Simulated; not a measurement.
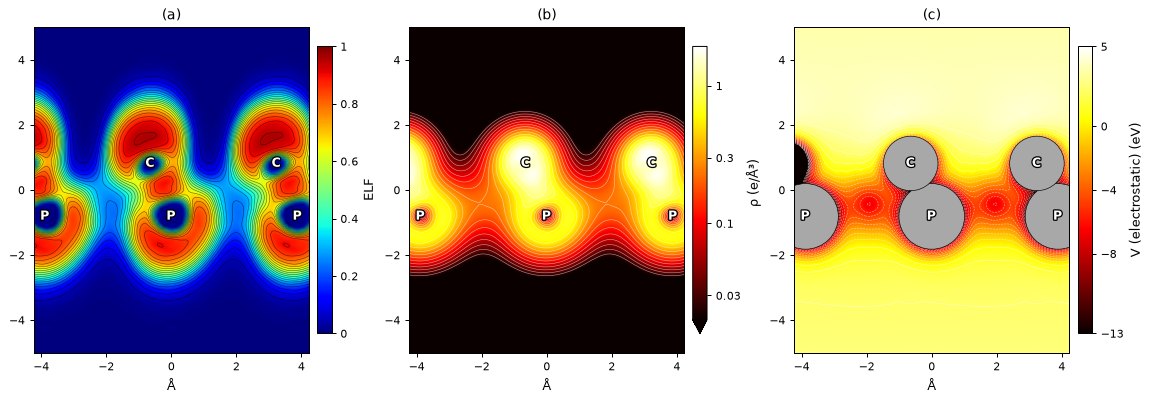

Figure 1: GaPC (slab). (a) ELF; (b) valence charge density (pseudo); (c) electrostatic potential energy of an electron on the (010) plane of the calculation cell, a cut from vacuum to vacuum. Grey discs cover the atomic cores in the potential map.

A point of a scan over the structure, not its minimum; not relaxed (largest force 1.6 eV/Å); the SCF solution may not be the lowest one; PAW files of the earlier set (soft_1); the program warned that a starting moment wasn't kept; spin-polarised.

Method: DFT PBE+D3(BJ), scalar-relativistic, plane waves, PAW.

The density is the valence pseudo-density of a PAW calculation; it isn't the true density close to the nuclei.

```
CELL_PARAMETERS angstrom
3.88121 0.00000 0.00000
-1.94060 3.36122 0.00000
0.00000 0.00000 15.89681
ATOMIC_POSITIONS crystal
Ga 0.33333 0.66667 0.27658
P 0.66667 0.33333 0.25162
C 0.50000 0.33333 0.35403
```

> Describe what can be read from this map.

The plane passes through P and C nuclei.
P–C (1.75 Å): the density is about 1.3 e/Å³ at the midpoint; the ELF peaks at about 0.90 between the atoms.
The density dies away to nearly zero in the vacuum.

Timing: the PBE+D3(BJ) relaxation behind this (3 atoms in its input) took 13 min on one thread of Arm Neoverse V2, with a peak memory of 0.55 GiB. Command: `dft run input.yaml --threads 1 --pin off --max-ram 3072MiB --backend cpu --events-out ev --progress --plain --runs-dir out`. The host was shared with other jobs. The program was a development build.
